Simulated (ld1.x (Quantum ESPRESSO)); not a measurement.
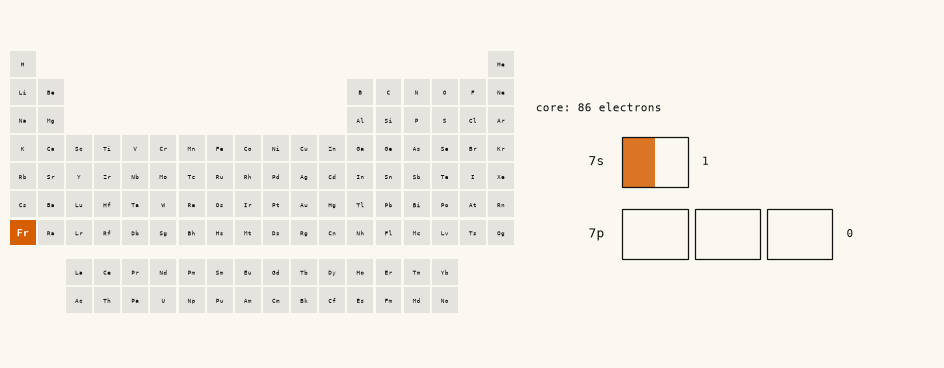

*Left, the place of francium in the periodic table; right, the valence shells of the reference configuration: a box for each of the 2l + 1 orbitals, shaded by the share of the shell that is filled, with the electron count at the right.*

**Pseudopotential generation, with input and output: Fr**

- system: francium (Fr, Z = 87), core [Rn], reference valence 7s1 7p0, valence charge 1.
- method: TM potential, PBE, scalar-relativistic, made with ld1.x (Quantum ESPRESSO) 7.5

### Input
```
 &input
   title='Fr', zed=87., rel=1, dft='PBE', iswitch=3,
   config='[Rn] 6d-2 7s1 7p0',
   nld=3, rlderiv=4.60, eminld=-2.0, emaxld=5.0, deld=0.02
 /
 &inputp
   pseudotype=2, tm=.true., lloc=0,
   nlcc=.true., new_core_ps=.true., rcore=3.00,
   file_pseudopw='Fr.UPF', file_wfcaegen='ae.wfc', file_wfcncgen='nc.wfc', file_beta='beta', file_chi='chi'
 /
3
7P  2  1   0.00   0.00  3.42  3.42  0.0
6D  3  2  -2.00   0.05  4.25  4.25  0.0
7S  1  0   1.00   0.00  3.70  3.70  0.0
 &test
   configts(1)='7s1 7p0'
 /
```

### Input of the test run
```
 &input
   title='Fr', zed=87., rel=1, dft='PBE', iswitch=2,
   config='[Rn] 6d-2 7s1 7p0'
 /
 &test
   file_pseudo='Fr.UPF', nconf=3,
   configts(1)='7s1 7p0',
   configts(2)='7s0.5 7p0',
   configts(3)='7s0 7p1'
 /
```

Hardware: 1 CPU thread, shared host.

Launched with:
```bash
ld1.x < Fr.in > Fr.out
```

### The program's output
```
     Program LD1 v.7.5
     --------------------------- All-electron run ----------------------------

     Fr
     scalar relativistic calculation

     atomic number is 87.00
     dft =PBE   lsd =0 sic =0 latt =0  beta=0.20 tr2=1.0E-14
     Exchange-correlation= PBE
                           (   1   4   3   4   0   0   0)
     mesh =1287 r(mesh) = 100.39294 a.u. xmin = -7.00 dx = 0.01250
     1 Ry =  13.60569312 eV, c = 137.03599908

     n l     nl                  e(Ry)          e(Ha)          e(eV)
     1 0     1S 1( 2.00)     -7454.2557     -3727.1278   -101420.3152
     2 0     2S 1( 2.00)     -1363.6448      -681.8224    -18553.3321
     2 1     2P 1( 6.00)     -1152.1225      -576.0612    -15675.4247
     3 0     3S 1( 2.00)      -336.3703      -168.1851     -4576.5508
     3 1     3P 1( 6.00)      -276.7859      -138.3930     -3765.8646
     4 0     4S 1( 2.00)       -81.3830       -40.6915     -1107.2723
     4 1     4P 1( 6.00)       -61.8903       -30.9452      -842.0611
     3 2     3D 1(10.00)      -220.7715      -110.3858     -3003.7498
     5 0     5S 1( 2.00)       -16.3009        -8.1504      -221.7846
     5 1     5P 1( 6.00)       -10.5502        -5.2751      -143.5433
     4 2     4D 1(10.00)       -40.8189       -20.4095      -555.3701
     6 0     6S 1( 2.00)        -2.0914        -1.0457       -28.4553
     5 2     5D 1(10.00)        -4.2350        -2.1175       -57.6198
     4 3     4F 1(14.00)       -17.9464        -8.9732      -244.1736
     6 1     6P 1( 6.00)        -0.8972        -0.4486       -12.2075
     7 0     7S 1( 1.00)        -0.1594        -0.0797        -2.1693
     7 1     7P 1( 0.00)        -0.0445        -0.0223        -0.6055

     final scf error:  1.7E-15 reached in  26 iterations

     Etot =  -48517.208602 Ry,  -24258.604301 Ha, -660110.251428 eV

     Ekin =   55907.774861 Ry,   27953.887430 Ha,  760664.027947 eV
     Encl = -121919.753412 Ry,  -60959.876706 Ha,-1658802.750553 eV
     Eh   =   18350.519882 Ry,    9175.259941 Ha,  249671.542162 eV
     Exc  =    -855.749933 Ry,    -427.874967 Ha,  -11643.070984 eV

     normalization and overlap integrals

     s(1S/1S) =  1.000000  <r> =   0.0148  <r2> =    0.0003  r(max) =   0.0090
     s(2S/2S) =  1.000000  <r> =   0.0622  <r2> =    0.0046  r(max) =   0.0528
     s(2P/2P) =  1.000000  <r> =   0.0572  <r2> =    0.0040  r(max) =   0.0443
     s(3S/3S) =  1.000000  <r> =   0.1604  <r2> =    0.0295  r(max) =   0.1491
     s(3P/3P) =  1.000000  <r> =   0.1635  <r2> =    0.0310  r(max) =   0.1491
     s(4S/4S) =  1.000000  <r> =   0.3501  <r2> =    0.1382  r(max) =   0.3317
     s(4P/4P) =  1.000000  <r> =   0.3751  <r2> =    0.1597  r(max) =   0.3531
     s(3D/3D) =  1.000000  <r> =   0.1484  <r2> =    0.0258  r(max) =   0.1220
     s(5S/5S) =  1.000000  <r> =   0.7497  <r2> =    0.6284  r(max) =   0.7023
     s(5P/5P) =  1.000000  <r> =   0.8475  <r2> =    0.8070  r(max) =   0.7859
     s(4D/4D) =  1.000000  <r> =   0.3914  <r2> =    0.1764  r(max) =   0.3576
     s(6S/6S) =  1.000000  <r> =   1.7622  <r2> =    3.4830  r(max) =   1.5826
     s(5D/5D) =  1.000000  <r> =   1.0341  <r2> =    1.2213  r(max) =   0.9018
     s(4F/4F) =  1.000000  <r> =   0.3972  <r2> =    0.1863  r(max) =   0.3156
     s(6P/6P) =  1.000000  <r> =   2.2592  <r2> =    5.7989  r(max) =   1.9330
     s(7S/7S) =  1.000000  <r> =   5.5138  <r2> =   34.7146  r(max) =   4.5795
     s(7P/7P) =  1.000000  <r> =   8.5605  <r2> =   84.0923  r(max) =   7.0048

     ------------------------ End of All-electron run ------------------------

     --------------------- Generating NC pseudopotential ---------------------

      Generating local pot.: lloc=0, matching radius rcloc =   3.7000

      Computing core charge for nlcc:

       r > 3.03 : true rho core
      Core charge pseudized with two Bessel functions
      Integrated core pseudo-charge :  10.64

      Wfc   7P  rcut= 3.435  Using Troullier-Martins method

      Wfc   6D  rcut= 4.302  Using Troullier-Martins method

     ------------------- End of pseudopotential generation -------------------

     --------------------------- All-electron run ----------------------------

     Fr
     scalar relativistic calculation

     atomic number is 87.00
     dft =PBE   lsd =0 sic =0 latt =0  beta=0.20 tr2=1.0E-14
     Exchange-correlation= PBE
                           (   1   4   3   4   0   0   0)
     mesh =1287 r(mesh) = 100.39294 a.u. xmin = -7.00 dx = 0.01250
     1 Ry =  13.60569312 eV, c = 137.03599908

     n l     nl                  e(Ry)          e(Ha)          e(eV)
     1 0     1S 1( 2.00)     -7454.2557     -3727.1278   -101420.3152
     2 0     2S 1( 2.00)     -1363.6448      -681.8224    -18553.3321
     2 1     2P 1( 6.00)     -1152.1225      -576.0612    -15675.4247
     3 0     3S 1( 2.00)      -336.3703      -168.1851     -4576.5508
     3 1     3P 1( 6.00)      -276.7859      -138.3930     -3765.8646
     4 0     4S 1( 2.00)       -81.3830       -40.6915     -1107.2723
     4 1     4P 1( 6.00)       -61.8903       -30.9452      -842.0611
     3 2     3D 1(10.00)      -220.7715      -110.3858     -3003.7498
     5 0     5S 1( 2.00)       -16.3009        -8.1504      -221.7846
     5 1     5P 1( 6.00)       -10.5502        -5.2751      -143.5433
     4 2     4D 1(10.00)       -40.8189       -20.4095      -555.3701
     6 0     6S 1( 2.00)        -2.0914        -1.0457       -28.4553
     5 2     5D 1(10.00)        -4.2350        -2.1175       -57.6198
     4 3     4F 1(14.00)       -17.9464        -8.9732      -244.1736
     6 1     6P 1( 6.00)        -0.8972        -0.4486       -12.2075
     7 0     7S 1( 1.00)        -0.1594        -0.0797        -2.1693
     7 1     7P 1( 0.00)        -0.0445        -0.0223        -0.6055

     final scf error:  1.7E-15 reached in  26 iterations

     Etot =  -48517.208602 Ry,  -24258.604301 Ha, -660110.251428 eV

     Ekin =   55907.774861 Ry,   27953.887430 Ha,  760664.027947 eV
     Encl = -121919.753412 Ry,  -60959.876706 Ha,-1658802.750553 eV
     Eh   =   18350.519882 Ry,    9175.259941 Ha,  249671.542162 eV
     Exc  =    -855.749933 Ry,    -427.874967 Ha,  -11643.070984 eV

     normalization and overlap integrals

     s(1S/1S) =  1.000000  <r> =   0.0148  <r2> =    0.0003  r(max) =   0.0090
     s(2S/2S) =  1.000000  <r> =   0.0622  <r2> =    0.0046  r(max) =   0.0528
     s(2P/2P) =  1.000000  <r> =   0.0572  <r2> =    0.0040  r(max) =   0.0443
     s(3S/3S) =  1.000000  <r> =   0.1604  <r2> =    0.0295  r(max) =   0.1491
     s(3P/3P) =  1.000000  <r> =   0.1635  <r2> =    0.0310  r(max) =   0.1491
     s(4S/4S) =  1.000000  <r> =   0.3501  <r2> =    0.1382  r(max) =   0.3317
     s(4P/4P) =  1.000000  <r> =   0.3751  <r2> =    0.1597  r(max) =   0.3531
     s(3D/3D) =  1.000000  <r> =   0.1484  <r2> =    0.0258  r(max) =   0.1220
     s(5S/5S) =  1.000000  <r> =   0.7497  <r2> =    0.6284  r(max) =   0.7023
     s(5P/5P) =  1.000000  <r> =   0.8475  <r2> =    0.8070  r(max) =   0.7859
     s(4D/4D) =  1.000000  <r> =   0.3914  <r2> =    0.1764  r(max) =   0.3576
     s(6S/6S) =  1.000000  <r> =   1.7622  <r2> =    3.4830  r(max) =   1.5826
     s(5D/5D) =  1.000000  <r> =   1.0341  <r2> =    1.2213  r(max) =   0.9018
     s(4F/4F) =  1.000000  <r> =   0.3972  <r2> =    0.1863  r(max) =   0.3156
     s(6P/6P) =  1.000000  <r> =   2.2592  <r2> =    5.7989  r(max) =   1.9330
     s(7S/7S) =  1.000000  <r> =   5.5138  <r2> =   34.7146  r(max) =   4.5795
     s(7P/7P) =  1.000000  <r> =   8.5605  <r2> =   84.0923  r(max) =   7.0048

     ------------------------ End of All-electron run ------------------------

     Computing logarithmic derivative in   4.60831
     Computing logarithmic derivative in   4.60831
     Computing the partial wave expansion
       no projector for channel:   0
     R is outside the sphere for l=    1 j= 0.00
     R is outside the sphere for l=    2 j= 0.00

     ---------------------- Testing the pseudopotential ----------------------

     Fr
     scalar relativistic calculation

     atomic number is 87.00   valence charge is  1.00
     dft =PBE   lsd =0 sic =0 latt =0  beta=0.20 tr2=1.0E-14
     mesh =1287 r(mesh) = 100.39294 xmin = -7.00 dx = 0.01250

     n l     nl             e AE (Ry)        e PS (Ry)    De AE-PS (Ry)
     1 0     7S   1( 1.00)       -0.15944       -0.15944        0.00000
     2 1     7P   1( 0.00)       -0.04450       -0.04450       -0.00000

     eps = 3.8E-15  iter =  8

     Etot =  -48517.208602 Ry,  -24258.604301 Ha, -660110.251428 eV
     Etotps =    -9.155953 Ry,      -4.577976 Ha,    -124.573083 eV

     Ekin =       0.088514 Ry,       0.044257 Ha,       1.204289 eV
     Encl =      -0.306137 Ry,      -0.153069 Ha,      -4.165211 eV
     Ehrt =       0.163509 Ry,       0.081754 Ha,       2.224653 eV
     Ecxc =      -9.101838 Ry,      -4.550919 Ha,    -123.836814 eV
     (Ecc =      -8.856985 Ry,      -4.428492 Ha,    -120.505419 eV)

     ---------------------- End of pseudopotential test ----------------------
```

### Output of the test run (extracts)
```
     ---------------------- Testing the pseudopotential ----------------------

     Fr
     scalar relativistic calculation

     atomic number is 87.00   valence charge is  1.00
     dft =PBE   lsd =0 sic =0 latt =0  beta=0.20 tr2=1.0E-14
     mesh =1287 r(mesh) = 100.39294 xmin = -7.00 dx = 0.01250

     n l     nl             e AE (Ry)        e PS (Ry)    De AE-PS (Ry)
     1 0     7S   1( 1.00)       -0.15944       -0.15944        0.00000
     2 1     7P   1( 0.00)       -0.04450       -0.04450       -0.00000

     eps = 3.6E-15  iter =  8

     Etot =  -48517.208602 Ry,  -24258.604301 Ha, -660110.251427 eV
     Etotps =    -9.155953 Ry,      -4.577976 Ha,    -124.573083 eV

     Ekin =       0.088514 Ry,       0.044257 Ha,       1.204289 eV
     Encl =      -0.306137 Ry,      -0.153069 Ha,      -4.165211 eV
     Ehrt =       0.163509 Ry,       0.081754 Ha,       2.224653 eV
     Ecxc =      -9.101838 Ry,      -4.550919 Ha,    -123.836814 eV
     (Ecc =      -8.856985 Ry,      -4.428492 Ha,    -120.505419 eV)

     ---------------------- End of pseudopotential test ----------------------

     ---------------------- Testing the pseudopotential ----------------------

     Fr
     scalar relativistic calculation

     atomic number is 87.00   valence charge is  1.00
     dft =PBE   lsd =0 sic =0 latt =0  beta=0.20 tr2=1.0E-14
     mesh =1287 r(mesh) = 100.39294 xmin = -7.00 dx = 0.01250

     n l     nl             e AE (Ry)        e PS (Ry)    De AE-PS (Ry)
     1 0     7S   1( 0.50)       -0.29443       -0.29615        0.00172
     2 1     7P   1( 0.00)       -0.14746       -0.14808        0.00063

     eps = 3.2E-16  iter =  5

     Etot =  -48517.095869 Ry,  -24258.547934 Ha, -660108.717608 eV
     Etotps =    -9.042888 Ry,      -4.521444 Ha,    -123.034754 eV
     dEtot_ae =       0.112734 Ry
     dEtot_ps =       0.113065 Ry,   Delta E=      -0.000331 Ry

     Ekin =       0.053483 Ry,       0.026741 Ha,       0.727672 eV
     Encl =      -0.151100 Ry,      -0.075550 Ha,      -2.055826 eV
     Ehrt =       0.044457 Ry,       0.022228 Ha,       0.604866 eV
     Ecxc =      -8.989727 Ry,      -4.494863 Ha,    -122.311467 eV
     (Ecc =      -8.856985 Ry,      -4.428492 Ha,    -120.505419 eV)

     ---------------------- End of pseudopotential test ----------------------

     ---------------------- Testing the pseudopotential ----------------------

     Fr
     scalar relativistic calculation

     atomic number is 87.00   valence charge is  1.00
     dft =PBE   lsd =0 sic =0 latt =0  beta=0.20 tr2=1.0E-14
     mesh =1287 r(mesh) = 100.39294 xmin = -7.00 dx = 0.01250

     n l     nl             e AE (Ry)        e PS (Ry)    De AE-PS (Ry)
     1 0     7S   1( 0.00)       -0.21564       -0.21828        0.00264
     2 1     7P   1( 1.00)       -0.09354       -0.09357        0.00003

     eps = 6.4E-15  iter =  7

     Etot =  -48517.090508 Ry,  -24258.545254 Ha, -660108.644679 eV
     Etotps =    -9.036610 Ry,      -4.518305 Ha,    -122.949342 eV
     dEtot_ae =       0.118094 Ry
     dEtot_ps =       0.119343 Ry,   Delta E=      -0.001249 Ry

     Ekin =       0.320721 Ry,       0.160361 Ha,       4.363633 eV
     Encl =      -0.238216 Ry,      -0.119108 Ha,      -3.241094 eV
     Ehrt =       0.113125 Ry,       0.056563 Ha,       1.539147 eV
     Ecxc =      -9.014372 Ry,      -4.507186 Ha,    -122.646772 eV
     (Ecc =      -8.856985 Ry,      -4.428492 Ha,    -120.505419 eV)
     Epseu=      -0.217869 Ry,      -0.108934 Ha,      -2.964255 eV

     ---------------------- End of pseudopotential test ----------------------
```

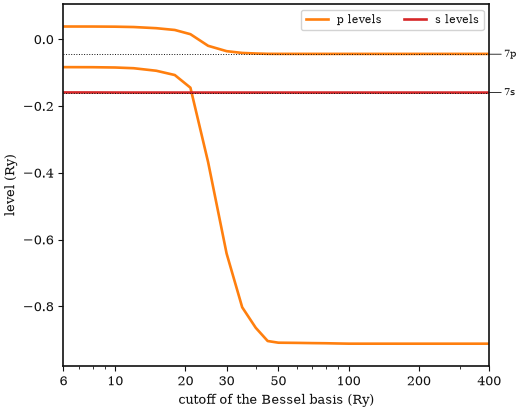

*The pseudo-atom Hamiltonian at the reference potential is diagonalised in spherical Bessel functions (20 bohr box) up to the cutoff. Curves: the lowest levels of each channel that holds a bound state. Dotted lines: the all-electron valence levels.*

- Ghost states: ghost state below the valence levels: p at -12.4 eV. A ghost is a state of the pseudo-atom that lies below a valence level of its channel, or is bound in a channel without one, and matches no all-electron valence level; bound levels above the valence ones can be real empty states. The p ghost lies close to the 6p core level of the all-electron atom (-0.90 Ry), so the potential binds a state that should have stayed in the core. In Ry: p -0.91.
- Onset of the ghost: the lowest p curve lies clearly below the lowest valence level of its channel from about 21 Ry on and ends at -0.91 Ry.
- All-electron valence levels: 7p: -0.04 Ry; 7s: -0.16 Ry.

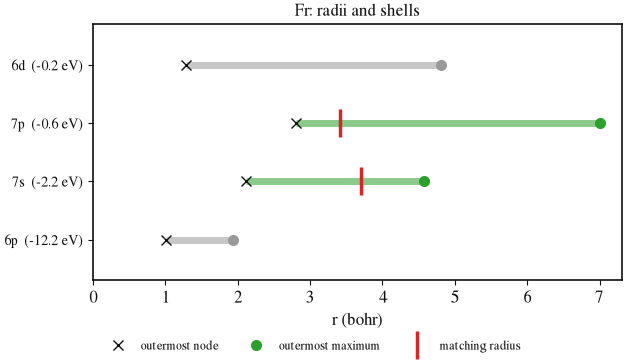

*Outer shells of the all-electron reference atom: each bar runs from the outermost node (or the nucleus) to the outermost maximum of u(r); the tick is the radius chosen for the pseudo-wave. Shells without a tick have no pseudo-wave of their own. Levels, nodes and maxima are from ld1.x, scalar-relativistic.*

- Radii against the shells: 7s: 3.70 bohr, between node and maximum; 7p: 3.42 bohr, between node and maximum.

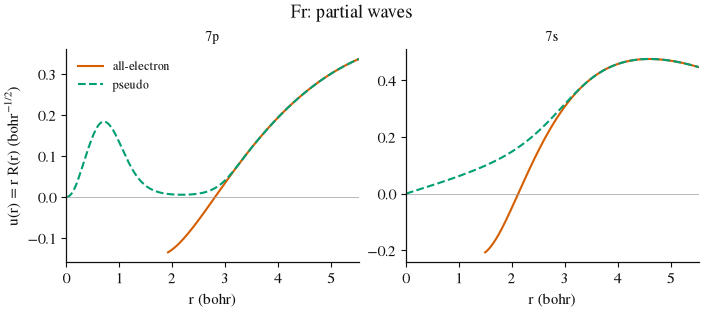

*Partial waves u(r) = r R(r), all-electron (solid) and pseudo (dashed). The innermost oscillations of some all-electron curves aren't drawn. Reference configuration 7s1 7p0.*

- Matching radii: 7p at 3.42 bohr; 7s at 3.70 bohr. The curves merge smoothly, so the plot gives these only roughly.
- Nodes of the pseudo-waves: 7p has no node; 7s has no node.
- Cutoffs needed: 6 Ry or less (loose) and 6 Ry or less (tight), as the cutoffs, on a coarse ladder, from which the occupation-weighted sum of valence levels, in a spherical-Bessel basis at the reference potential, stays within 10 and 1 mRy of its value at 400 Ry. The potential isn't sound: its ghost test gives ghost state below the valence levels: p at -12.4 eV.

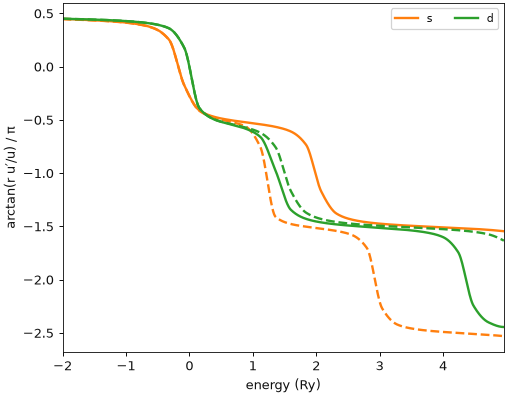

*Unwrapped phase arctan(r u′/u) in units of π against energy, all-electron (solid) and pseudo (dashed); the pseudo phase is matched to the all-electron one at the reference energy. Here u = r R(r). Not drawn: p: not judged, the stored energies step over a narrow level.*

- Range over which the phases agree within 0.05 rad: s: up to about 0.6 Ry; d: up to about 0.9 Ry.
- Poles, where the radial function vanishes at the test radius: s: all-electron at 0.6 and 3.7 Ry, pseudo at 0.5, 1.8 and 4.3 Ry; d: all-electron at 0.4 and 2.7 Ry, pseudo at 0.4 and 3.2 Ry.

### Summary

- outcome: generated, with a ghost state
- cutoffs needed: 6 Ry or less and 6 Ry or less (the cutoffs, on a coarse ladder, from which the occupation-weighted sum of valence levels, in a spherical-Bessel basis at the reference potential, stays within 10 and 1 mRy of its value at 400 Ry); ghost states and empty shells don't enter this sum
- ghost test: ghost state below the valence levels: p at -12.4 eV (spherical-Bessel basis up to 400 Ry, 20 bohr box)
- largest excitation error: -17 meV (all-electron minus pseudo) for 7s0 7p1, out of 2 test configurations
- range over which the phases arctan(r u′/u) at the test radius agree within 0.05 rad (a looser test near the poles than one of phase shifts): s: up to about 0.6 Ry; d: up to about 0.9 Ry; p: not judged, the stored energies step over a narrow level
- wall time: 0.97 s

### Notes

The potential has a bound ghost state, so it can't be used as it stands.
